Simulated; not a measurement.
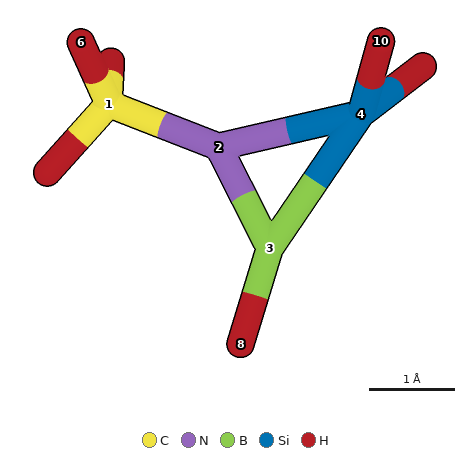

**Figure 1.** The structure (stick view, seen at a tilt; atoms are numbered from 1 in the order of the input). Bond lengths as drawn: B–H 1.19 Å, B–N 1.37 Å, B–Si 1.92 Å, C–H 1.09 Å, C–N 1.44 Å, H–Si 1.49 Å and N–Si 1.76 Å.

Single-point calculation, with input and output: CH6BNSi (charge −1)

The run: single-point calculation of CH6BNSi, charge −1, multiplicity 2. Method and program: UKS BHLYP/aug-cc-pVDZ.

The geometry comes from this level: PBE0-D4/def2-TZVP.

## Input
```yaml
crystal:
  periodic: [true, true, true]
  atoms:
    - {symbol: C, position_ang: [0.084423, 1.444319, 0.063587]}
    - {symbol: N, position_ang: [-0.032051, 0.014303, 0.158811]}
    - {symbol: B, position_ang: [-0.339322, -0.943981, 1.095096]}
    - {symbol: Si, position_ang: [0.091999, -1.522780, -0.688298]}
    - {symbol: H, position_ang: [-0.613903, 1.835770, -0.680921]}
    - {symbol: H, position_ang: [1.094437, 1.725624, -0.245990]}
    - {symbol: H, position_ang: [-0.130943, 1.911367, 1.027337]}
    - {symbol: H, position_ang: [-0.641221, -0.946935, 2.245035]}
    - {symbol: H, position_ang: [-0.885936, -1.709503, -1.793383]}
    - {symbol: H, position_ang: [1.455515, -1.859183, -1.178274]}
basis:
  gaussian: {orbitals: aug-cc-pVDZ}
total_charge: -1
magnetization: {spin_polarized: true, initial_magnetization: 1}
hamiltonian: {xc: {name: BHLYP}}
```

Hardware: 2 threads of Arm Neoverse V2, 23 GiB of memory available, shared host.

Run as:
```bash
dft run in.yaml --threads 2 --pin off --events-out ev --progress --plain --max-ram 4352MiB
```

## The program's output
```
Error: YAML parse error: error: line 2 column 3: crystal: missing field `lattice` (a structure is typed as `lattice` and `atoms`, a molecule's as `atoms` in Å alone, or read from a run's directory, `checkpoint`)
 --> <input>:2:3
  |
1 | crystal:
2 |   periodic: [true, true, true]
  |   ^ crystal: missing field `lattice` (a structure is typed as `lattice` and `atoms`, a molecule's as `atoms` in Å alone, or read from a run's directory, `checkpoint`)
3 |   atoms:
4 |     - {symbol: C, position_ang: [0.084423, 1.444319, 0.063587]}
  |
```

## Outcome

| quantity | value |
| --- | --- |
| outcome | refused by the program |

## What went wrong

A setting was made wrong on purpose: periodic. The program refused the input: “YAML parse error: error: line 2 column 3: crystal: missing field `lattice` (a structure is typed as `lattice` and `atoms`, a molecule's as `atoms` in Å alone, or read from a run's directory, `checkpoint`) --> <input>:2:3 | 1 | crystal: 2 | periodic: [true, true, true] | ^ crystal: missing field `lattice` (a structure …”

Time and hardware: the run behind this (10 atoms in its input) lasted 0.05 s of wall time on 2 threads of Arm Neoverse V2. The machine was shared with other jobs. The program was a development build.
